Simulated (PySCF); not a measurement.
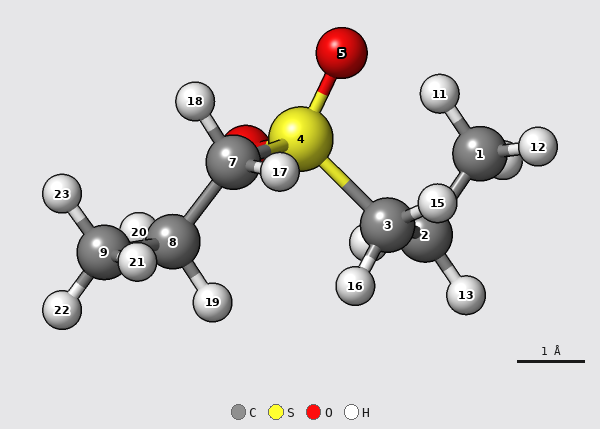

*The starting structure (ball-and-stick view, seen at a tilt; atoms are numbered from 1 in the order of the input).*

Bond lengths as drawn: C–C 1.51 to 1.53 Å, C–H 1.09 Å, C–S 1.83 Å and O–S 1.44 Å.

# Geometry relaxation, with input and output: C6H14O2S

- system: C6H14O2S
- method: PBE0-D3(BJ)/def2-SVP geometry optimisation from a GFN2-xTB Hessian, gas phase (PySCF 2.14.0)

**Input**
```
{"job": {"kind": "geom", "xc": "PBE0", "basis": "def2-SVP", "d3": "d3bj", "grid": 1, "maxiter": 40}, "charge": 0, "multiplicity": 1}
C      3.466611    -0.044167     0.357536
C      2.316311    -1.032603     0.497446
C      1.048726    -0.345932     0.969965
S      0.403676     0.722612    -0.369524
O      1.042412     2.010634    -0.296198
O      0.494676     0.009006    -1.615164
C     -1.363977     0.965156     0.030528
C     -2.166409    -0.274572    -0.305977
C     -3.668586    -0.021963    -0.219239
H      4.348388    -0.541796    -0.037997
H      3.184291     0.758455    -0.317620
H      3.718284     0.390190     1.322997
H      2.586925    -1.827138     1.198450
H      2.106076    -1.487426    -0.472551
H      1.222325     0.307140     1.820372
H      0.261857    -1.062313     1.188571
H     -1.407245     1.234672     1.082673
H     -1.673548     1.816649    -0.571599
H     -1.898795    -1.086481     0.373828
H     -1.896767    -0.584659    -1.316891
H     -3.946204     0.293857     0.784037
H     -4.218327    -0.928159    -0.459522
H     -3.965453     0.755823    -0.918094
```

The first line tells a small driver script what to run in PySCF; the rest is the geometry in Å.

Run on 1 CPU thread, shared host.

Command:
```bash
OMP_NUM_THREADS=1 python <driver script> task.json out
```

**Log**
```
step      E/eV     max force
  0    -21352.07289   1.8655
  1    -21352.22427   0.3070
  2    -21352.22666   0.1452
  3    -21352.23113   0.0639
  4    -21352.23108   0.1727
  5    -21352.23218   0.0422
  6    -21352.23241   0.0557
  7    -21352.23255   0.0290
  8    -21352.23248   0.0287
  9    -21352.23259   0.0121
```

**Trajectory as extended XYZ (Å, eV, eV/Å), 10 frames, from step=0 to step=9**
```
23
Properties=species:S:1:pos:R:3:forces:R:3 step=0 energy=-21352.07289
C     3.4666   -0.0442    0.3575   -0.3270  -0.4900  -0.0360
C     2.3163   -1.0326    0.4974    0.1760   0.6420   0.0060
C     1.0487   -0.3459    0.9700   -0.0320   0.0100  -0.7760
S     0.4037    0.7226   -0.3695   -0.9040   0.0120   1.3120
O     1.0424    2.0106   -0.2962    0.6880   1.5430   0.4380
O     0.4947    0.0090   -1.6152   -0.0400  -1.2480  -1.3860
C    -1.3640    0.9652    0.0305    0.6430  -0.9810  -0.2330
C    -2.1664   -0.2746   -0.3060   -0.5090   0.4250   0.0910
C    -3.6686   -0.0220   -0.2192    0.6870  -0.1580   0.0280
H     4.3484   -0.5418   -0.0380    0.4010  -0.1470  -0.1470
H     3.1843    0.7585   -0.3176    0.0140   0.3800  -0.2570
H     3.7183    0.3902    1.3230    0.1380   0.2370   0.3620
H     2.5869   -1.8271    1.1984   -0.0590  -0.2440   0.1810
H     2.1061   -1.4874   -0.4726   -0.0550  -0.2870  -0.2380
H     1.2223    0.3071    1.8204   -0.0420   0.3010   0.3920
H     0.2619   -1.0623    1.1886   -0.3720  -0.3010   0.1710
H    -1.4072    1.2347    1.0827   -0.0320   0.2280   0.4520
H    -1.6735    1.8166   -0.5716    0.0880   0.4160  -0.2650
H    -1.8988   -1.0865    0.3738    0.1320  -0.3120   0.1500
H    -1.8968   -0.5847   -1.3169    0.1130  -0.1680  -0.2660
H    -3.9462    0.2939    0.7840   -0.2190   0.1380   0.4030
H    -4.2183   -0.9282   -0.4595   -0.2920  -0.3380  -0.0910
H    -3.9655    0.7558   -0.9181   -0.1970   0.3400  -0.2920
23
Properties=species:S:1:pos:R:3:forces:R:3 step=1 energy=-21352.22427
C     3.4910   -0.0362    0.3413    0.1420   0.1590   0.0090
C     2.3428   -1.0150    0.5135   -0.0890  -0.0720  -0.0980
C     1.0305   -0.3648    0.9300    0.0380   0.0610   0.0990
S     0.4128    0.7442   -0.3604    0.0640   0.0320   0.0530
O     1.0155    2.0710   -0.1781   -0.1160  -0.2840  -0.0110
O     0.5465    0.0428   -1.6422   -0.0320   0.0440   0.0750
C    -1.3431    0.9159    0.0000   -0.0090   0.1650  -0.0360
C    -2.1976   -0.2919   -0.3310    0.0870  -0.0490  -0.0160
C    -3.6832   -0.0022   -0.1786   -0.0080  -0.0010  -0.0300
H     4.4142   -0.5701    0.0510   -0.1370   0.1190   0.0520
H     3.2633    0.7149   -0.4374    0.0650  -0.1440   0.1450
H     3.6898    0.5126    1.2831   -0.0060  -0.0900  -0.2000
H     2.5964   -1.7753    1.2750   -0.0450   0.0660  -0.0630
H     2.1646   -1.5582   -0.4332    0.0160   0.0440   0.1250
H     1.1317    0.2628    1.8337   -0.0260  -0.0820  -0.1020
H     0.2458   -1.1204    1.0977    0.0270   0.0450  -0.0250
H    -1.4172    1.2310    1.0546    0.0240   0.0130  -0.0520
H    -1.6053    1.7884   -0.6247   -0.0030  -0.0430   0.0560
H    -1.9161   -1.1384    0.3198   -0.0110   0.0130  -0.0270
H    -1.9667   -0.6032   -1.3622    0.0060   0.0020   0.0140
H    -3.9372    0.2893    0.8526   -0.0040  -0.0020   0.0050
H    -4.2842   -0.8879   -0.4348    0.0110   0.0190   0.0150
H    -3.9991    0.8176   -0.8437    0.0070  -0.0140   0.0140
23
Properties=species:S:1:pos:R:3:forces:R:3 step=2 energy=-21352.22666
C     3.5038   -0.0260    0.3769   -0.0880  -0.0390  -0.0190
C     2.3442   -1.0020    0.4958   -0.0140  -0.0200   0.0270
C     1.0275   -0.3676    0.9231    0.0030   0.0180   0.0660
S     0.4006    0.7164   -0.3767    0.0380  -0.0960  -0.0850
O     1.0294    2.0310   -0.2336   -0.0130   0.0070   0.0040
O     0.5050   -0.0196   -1.6420   -0.0050   0.0660   0.0570
C    -1.3451    0.9280   -0.0141   -0.0660   0.0900   0.0520
C    -2.2002   -0.2872   -0.3193    0.0400  -0.0250  -0.0240
C    -3.6862   -0.0018   -0.1716   -0.0360   0.0080  -0.0020
H     4.4019   -0.5312    0.0027    0.0900  -0.0790  -0.0230
H     3.2652    0.7939   -0.3100   -0.0280   0.0790  -0.0820
H     3.7506    0.4214    1.3480    0.0130   0.0710   0.1260
H     2.5830   -1.7923    1.2271   -0.0040   0.0010  -0.0060
H     2.1723   -1.5066   -0.4680   -0.0040  -0.0160  -0.0070
H     1.1231    0.2653    1.8213   -0.0090  -0.0510  -0.0480
H     0.2522   -1.1316    1.0959    0.0410   0.0340  -0.0190
H    -1.4133    1.2694    1.0339    0.0140  -0.0190  -0.0810
H    -1.6021    1.7887   -0.6570    0.0100  -0.0550   0.0400
H    -1.9155   -1.1211    0.3453   -0.0040   0.0080  -0.0070
H    -1.9672   -0.6170   -1.3445   -0.0070   0.0100   0.0270
H    -3.9435    0.3062    0.8546    0.0090  -0.0010  -0.0080
H    -4.2842   -0.8941   -0.4113    0.0160   0.0160   0.0070
H    -4.0061    0.8047   -0.8505    0.0020  -0.0060   0.0080
23
Properties=species:S:1:pos:R:3:forces:R:3 step=3 energy=-21352.23113
C     3.4929   -0.0130    0.3693    0.0420  -0.0120  -0.0020
C     2.3498   -1.0075    0.5002   -0.0300   0.0080   0.0100
C     1.0219   -0.3887    0.9171   -0.0090  -0.0130   0.0250
S     0.4034    0.7075   -0.3759   -0.0180  -0.0070  -0.0130
O     1.0381    2.0170   -0.2211    0.0320   0.0530   0.0160
O     0.5043   -0.0153   -1.6469    0.0110  -0.0110  -0.0150
C    -1.3412    0.9305   -0.0103   -0.0060  -0.0530   0.0010
C    -2.1981   -0.2811   -0.3238   -0.0300   0.0160   0.0110
C    -3.6838    0.0066   -0.1660    0.0080  -0.0030   0.0040
H     4.4176   -0.5237    0.0581   -0.0420   0.0170   0.0220
H     3.2635    0.7636   -0.3737    0.0070  -0.0010  -0.0010
H     3.6929    0.4956    1.3264   -0.0120  -0.0020  -0.0260
H     2.6002   -1.7810    1.2448   -0.0040  -0.0060   0.0080
H     2.1890   -1.5319   -0.4558    0.0060   0.0050   0.0110
H     1.1002    0.2316    1.8251   -0.0030  -0.0390  -0.0430
H     0.2505   -1.1616    1.0671    0.0460   0.0370  -0.0060
H    -1.4028    1.2630    1.0379   -0.0060   0.0030   0.0120
H    -1.5973    1.7946   -0.6446    0.0110   0.0040  -0.0110
H    -1.9124   -1.1216    0.3315   -0.0040   0.0030  -0.0010
H    -1.9703   -0.6008   -1.3525   -0.0030   0.0020   0.0040
H    -3.9327    0.3108    0.8634    0.0040  -0.0020  -0.0090
H    -4.2840   -0.8836   -0.4050   -0.0010   0.0020   0.0010
H    -4.0066    0.8161   -0.8393    0.0010   0.0010   0.0020
23
Properties=species:S:1:pos:R:3:forces:R:3 step=4 energy=-21352.23108
C     3.4844   -0.0158    0.3517    0.0720   0.0780   0.0130
C     2.3464   -1.0134    0.5076    0.0060   0.0060  -0.0120
C     1.0204   -0.3922    0.9201    0.0020  -0.0050  -0.0360
S     0.4103    0.7196   -0.3641    0.0140   0.0840   0.0430
O     1.0363    2.0317   -0.1784   -0.0260  -0.0710  -0.0130
O     0.5290    0.0197   -1.6463   -0.0010  -0.0160  -0.0030
C    -1.3399    0.9279   -0.0100    0.0290  -0.0130  -0.0110
C    -2.1952   -0.2823   -0.3296   -0.0150   0.0070   0.0060
C    -3.6804    0.0050   -0.1652    0.0150   0.0030  -0.0010
H     4.4184   -0.5381    0.0826   -0.0940   0.0820   0.0300
H     3.2619    0.7261   -0.4343    0.0450  -0.1030   0.1050
H     3.6608    0.5421    1.2908   -0.0170  -0.0820  -0.1510
H     2.6030   -1.7718    1.2666   -0.0050   0.0140  -0.0090
H     2.1854   -1.5565   -0.4383    0.0070   0.0110   0.0200
H     1.0990    0.2188    1.8314   -0.0060   0.0160   0.0200
H     0.2477   -1.1621    1.0625   -0.0140  -0.0140   0.0010
H    -1.4088    1.2594    1.0379   -0.0040   0.0030   0.0130
H    -1.5928    1.7922   -0.6452   -0.0040   0.0130  -0.0060
H    -1.9084   -1.1269    0.3197    0.0000   0.0000   0.0000
H    -1.9706   -0.5952   -1.3609    0.0010  -0.0040  -0.0070
H    -3.9246    0.3022    0.8670    0.0000  -0.0010  -0.0030
H    -4.2818   -0.8831   -0.4079   -0.0060  -0.0060  -0.0020
H    -4.0051    0.8196   -0.8314    0.0020  -0.0010   0.0010
23
Properties=species:S:1:pos:R:3:forces:R:3 step=5 energy=-21352.23218
C     3.4886   -0.0137    0.3589   -0.0030  -0.0050   0.0080
C     2.3493   -1.0106    0.5059   -0.0030   0.0000  -0.0130
C     1.0208   -0.3922    0.9162    0.0060   0.0010   0.0000
S     0.4090    0.7164   -0.3694    0.0050   0.0280   0.0250
O     1.0358    2.0285   -0.1908   -0.0150  -0.0390  -0.0060
O     0.5243    0.0108   -1.6488   -0.0010  -0.0060  -0.0020
C    -1.3400    0.9260   -0.0119    0.0100   0.0040  -0.0080
C    -2.1983   -0.2839   -0.3258    0.0010   0.0050  -0.0010
C    -3.6827    0.0074   -0.1649    0.0060  -0.0060  -0.0020
H     4.4155   -0.5284    0.0665    0.0020   0.0050   0.0060
H     3.2610    0.7446   -0.4037    0.0060  -0.0110   0.0000
H     3.6793    0.5191    1.3042   -0.0040  -0.0010  -0.0130
H     2.6030   -1.7729    1.2617   -0.0030   0.0070  -0.0070
H     2.1912   -1.5492   -0.4430    0.0030   0.0100   0.0160
H     1.0952    0.2194    1.8288   -0.0040  -0.0040  -0.0070
H     0.2495   -1.1647    1.0569    0.0010   0.0010  -0.0010
H    -1.4071    1.2610    1.0353   -0.0010   0.0020   0.0060
H    -1.5931    1.7890   -0.6493   -0.0050   0.0050  -0.0010
H    -1.9142   -1.1255    0.3284    0.0020  -0.0030   0.0030
H    -1.9732   -0.6033   -1.3551    0.0000  -0.0010  -0.0050
H    -3.9276    0.3115    0.8651   -0.0010   0.0010   0.0030
H    -4.2862   -0.8808   -0.4029    0.0010   0.0020   0.0000
H    -4.0047    0.8186   -0.8363   -0.0010   0.0050  -0.0030
23
Properties=species:S:1:pos:R:3:forces:R:3 step=6 energy=-21352.23241
C     3.4909   -0.0086    0.3623    0.0210   0.0120  -0.0050
C     2.3539   -1.0084    0.5056   -0.0120   0.0010   0.0040
C     1.0211   -0.3965    0.9137   -0.0010  -0.0020   0.0200
S     0.4066    0.7080   -0.3726   -0.0100  -0.0530  -0.0140
O     1.0392    2.0169   -0.2049    0.0210   0.0490   0.0110
O     0.5136   -0.0060   -1.6482    0.0010   0.0020  -0.0090
C    -1.3394    0.9253   -0.0096   -0.0120  -0.0020  -0.0110
C    -2.2014   -0.2812   -0.3276    0.0030  -0.0030   0.0000
C    -3.6851    0.0117   -0.1630   -0.0050   0.0040   0.0000
H     4.4240   -0.5225    0.0847   -0.0300   0.0180   0.0140
H     3.2687    0.7417   -0.4104    0.0110  -0.0190   0.0190
H     3.6693    0.5339    1.3051   -0.0060  -0.0090  -0.0280
H     2.6082   -1.7701    1.2614   -0.0030   0.0000   0.0000
H     2.2000   -1.5466   -0.4436    0.0010   0.0010   0.0050
H     1.0892    0.2151    1.8272    0.0020  -0.0160  -0.0170
H     0.2532   -1.1737    1.0516    0.0140   0.0130  -0.0010
H    -1.4040    1.2556    1.0392    0.0010   0.0020   0.0080
H    -1.5915    1.7922   -0.6423    0.0000  -0.0020   0.0000
H    -1.9169   -1.1265    0.3223   -0.0050   0.0050  -0.0040
H    -1.9786   -0.5966   -1.3589    0.0000   0.0040   0.0060
H    -3.9287    0.3083    0.8698    0.0010  -0.0020  -0.0070
H    -4.2902   -0.8739   -0.4075    0.0030   0.0070   0.0030
H    -4.0067    0.8289   -0.8280    0.0060  -0.0090   0.0070
23
Properties=species:S:1:pos:R:3:forces:R:3 step=7 energy=-21352.23255
C     3.4878   -0.0104    0.3582    0.0170   0.0150  -0.0020
C     2.3513   -1.0099    0.5063    0.0020   0.0010   0.0030
C     1.0198   -0.3971    0.9147   -0.0030   0.0000  -0.0010
S     0.4080    0.7116   -0.3693    0.0000   0.0000  -0.0090
O     1.0396    2.0208   -0.1936    0.0040   0.0050   0.0010
O     0.5186    0.0036   -1.6482    0.0010   0.0010   0.0030
C    -1.3393    0.9271   -0.0101   -0.0010  -0.0040   0.0020
C    -2.1988   -0.2808   -0.3281   -0.0020  -0.0030   0.0010
C    -3.6827    0.0095   -0.1629   -0.0020   0.0040   0.0000
H     4.4223   -0.5260    0.0893   -0.0220   0.0150   0.0100
H     3.2683    0.7326   -0.4223    0.0090  -0.0200   0.0190
H     3.6618    0.5414    1.2963   -0.0040  -0.0100  -0.0250
H     2.6064   -1.7693    1.2641    0.0000  -0.0010   0.0020
H     2.1966   -1.5509   -0.4408    0.0000  -0.0040  -0.0030
H     1.0891    0.2122    1.8288    0.0010   0.0020   0.0030
H     0.2514   -1.1730    1.0516   -0.0010  -0.0010   0.0000
H    -1.4055    1.2583    1.0386    0.0010  -0.0010   0.0010
H    -1.5919    1.7931   -0.6438    0.0020   0.0010  -0.0020
H    -1.9132   -1.1257    0.3215   -0.0010   0.0020  -0.0020
H    -1.9757   -0.5952   -1.3595    0.0000   0.0000   0.0010
H    -3.9262    0.3066    0.8695    0.0000   0.0010  -0.0010
H    -4.2866   -0.8770   -0.4059   -0.0020  -0.0010  -0.0010
H    -4.0058    0.8254   -0.8285    0.0010  -0.0010   0.0010
23
Properties=species:S:1:pos:R:3:forces:R:3 step=8 energy=-21352.23248
C     3.4850   -0.0079    0.3537    0.0040   0.0130   0.0100
C     2.3528   -1.0111    0.5109    0.0000  -0.0090  -0.0080
C     1.0192   -0.4004    0.9152    0.0010  -0.0040  -0.0030
S     0.4099    0.7105   -0.3680    0.0000   0.0140   0.0040
O     1.0407    2.0198   -0.1875   -0.0050  -0.0130  -0.0040
O     0.5229    0.0059   -1.6484    0.0000  -0.0010   0.0030
C    -1.3379    0.9249   -0.0094    0.0040  -0.0020  -0.0090
C    -2.1995   -0.2802   -0.3324   -0.0010  -0.0010   0.0030
C    -3.6827    0.0119   -0.1620    0.0010   0.0000  -0.0010
H     4.4224   -0.5230    0.0966   -0.0020   0.0070   0.0030
H     3.2657    0.7225   -0.4383    0.0070  -0.0160   0.0120
H     3.6523    0.5590    1.2840   -0.0050  -0.0150  -0.0240
H     2.6117   -1.7632    1.2754   -0.0030   0.0080  -0.0070
H     2.2002   -1.5614   -0.4319    0.0030   0.0100   0.0140
H     1.0852    0.2068    1.8308    0.0000   0.0060   0.0030
H     0.2513   -1.1774    1.0480   -0.0050  -0.0030   0.0020
H    -1.4040    1.2516    1.0405   -0.0010   0.0020   0.0060
H    -1.5891    1.7939   -0.6395    0.0000   0.0020  -0.0010
H    -1.9136   -1.1291    0.3120   -0.0030   0.0030  -0.0030
H    -1.9792   -0.5895   -1.3659    0.0000   0.0010   0.0010
H    -3.9230    0.3036    0.8729    0.0010  -0.0010  -0.0050
H    -4.2888   -0.8723   -0.4086    0.0000   0.0020   0.0010
H    -4.0061    0.8322   -0.8220    0.0030  -0.0040   0.0030
23
Properties=species:S:1:pos:R:3:forces:R:3 step=9 energy=-21352.23259
C     3.4857   -0.0091    0.3543    0.0030   0.0000  -0.0010
C     2.3521   -1.0108    0.5097    0.0040   0.0020   0.0000
C     1.0191   -0.3995    0.9145    0.0010   0.0010  -0.0090
S     0.4095    0.7117   -0.3683    0.0020   0.0060   0.0050
O     1.0406    2.0207   -0.1880   -0.0030  -0.0080  -0.0030
O     0.5221    0.0070   -1.6487    0.0000  -0.0010   0.0000
C    -1.3383    0.9256   -0.0092    0.0040   0.0020  -0.0010
C    -2.1993   -0.2800   -0.3319    0.0000   0.0010   0.0000
C    -3.6826    0.0108   -0.1615    0.0010   0.0000  -0.0010
H     4.4242   -0.5249    0.1032   -0.0040   0.0030   0.0020
H     3.2706    0.7186   -0.4408    0.0010  -0.0040   0.0030
H     3.6488    0.5600    1.2831    0.0010   0.0010  -0.0010
H     2.6094   -1.7639    1.2730    0.0010  -0.0020   0.0030
H     2.1996   -1.5591   -0.4336   -0.0020  -0.0040  -0.0040
H     1.0859    0.2078    1.8298    0.0010   0.0080   0.0090
H     0.2511   -1.1760    1.0481   -0.0080  -0.0070   0.0020
H    -1.4042    1.2523    1.0409    0.0000   0.0010   0.0000
H    -1.5899    1.7945   -0.6393   -0.0010   0.0010  -0.0010
H    -1.9131   -1.1286    0.3124    0.0010  -0.0010   0.0010
H    -1.9787   -0.5891   -1.3654    0.0000  -0.0010  -0.0010
H    -3.9232    0.3016    0.8734    0.0000   0.0010   0.0000
H    -4.2880   -0.8735   -0.4086   -0.0010   0.0000  -0.0010
H    -4.0063    0.8312   -0.8210    0.0000   0.0010  -0.0010
```

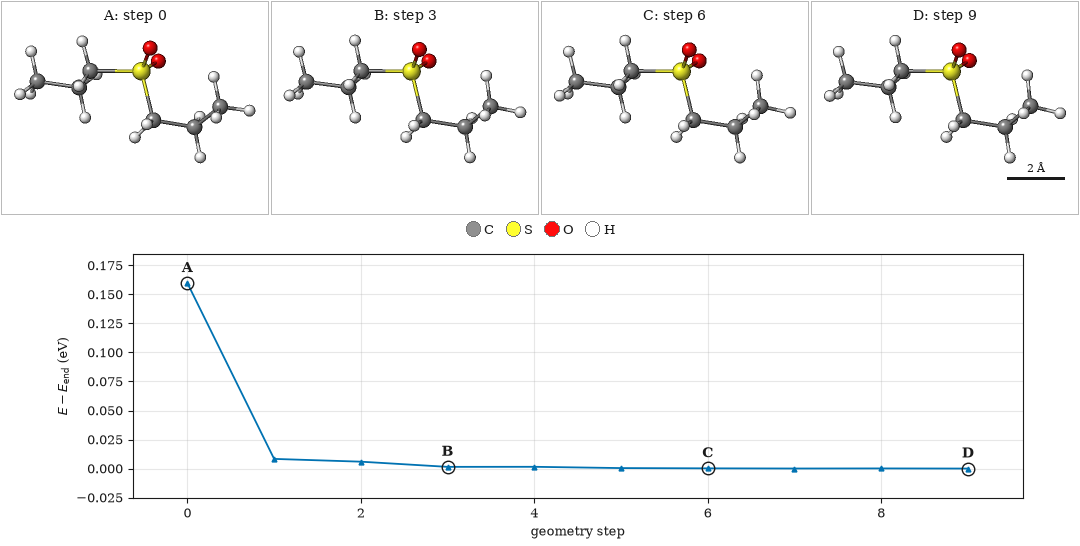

*Frames of the relaxation (ball-and-stick view, seen at a tilt) above the curves, on which the letters mark them (steps are counted from 0).*

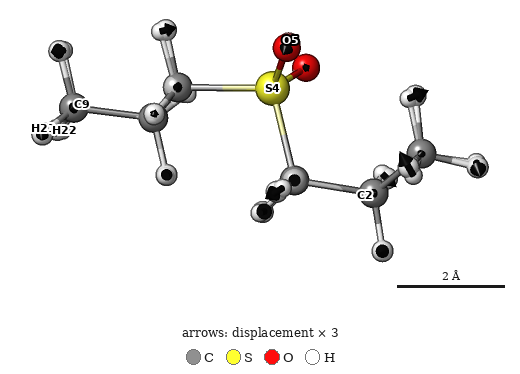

*Start (faint) and end (solid) with the displacements as black arrows, magnified 3 times (ball-and-stick view, seen at a tilt). The two geometries are laid on each other by the best rigid fit.*

H12 moves most after the best rigid fit: 0.19 Å. By element the largest moves are H 0.19 Å, O 0.11 Å, C 0.08 Å, S 0.01 Å. Distances before and after: C3–S4 1.831 → 1.803 Å, S4–O6 1.438 → 1.466 Å, S4–O5 1.440 → 1.464 Å, C1–H10 1.087 → 1.100 Å. Among the angles that change: S4–C7–C8 110.8° → 114.5°, S4–C7–H18 104.9° → 101.6°, C1–C2–C3 111.5° → 114.6°. After 9 geometry steps the energy has fallen by 0.160 eV. Largest force component: 1.5 eV/Å at the start, 0.009 eV/Å at the end. (Atoms are counted from 1 in the order of the input.)

**Summary**

- outcome: converged
- total energy: −784.680081 hartree
- wall time: 3.6 min
- peak memory: 0.91 GiB

Hardware used: one thread of Arm Neoverse V2. The machine was shared with other jobs.
